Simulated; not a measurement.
# Structure of In₃GaN₄

In₃GaN₄ (space group P4̄3m, No. 215), with a = 4.872 Å. The picture shows the structure after relaxing cell and atoms with r²SCAN.

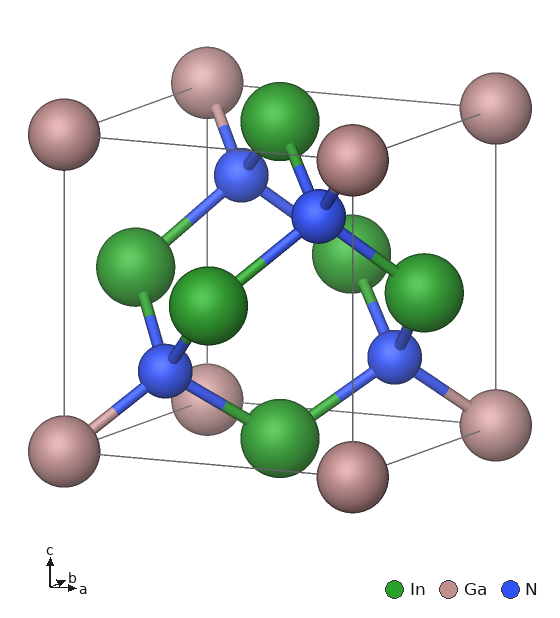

An atom on a face belongs half to this cell, one on an edge a quarter and one at a corner an eighth, since the neighbouring cells share it. That gives:

| element | place | drawn | share of each | atoms |
| --- | --- | --- | --- | --- |
| In | on a face | 6 | 1/2 | 3 |
| Ga | at a corner | 8 | 1/8 | 1 |
| N | inside | 4 | 1 | 4 |

So the cell holds 3 In, 1 Ga and 4 N, which is one formula unit of In₃GaN₄.

Its volume is 115.62 Å³ and the atoms in it weigh 470.20 u, so the density is 470.20 × 1.6605 / 115.62 = 6.75 g/cm³.

The structure was constructed for the calculation and doesn't come from an experiment.

Cost of the run (cell relaxation, r2SCAN, In3GaN4, 8 atoms, k-mesh 6×6×6, cutoff 500 eV): 6.8 s of wall time on 8 threads of AMD EPYC 7B13 (Zen 3), shared host.
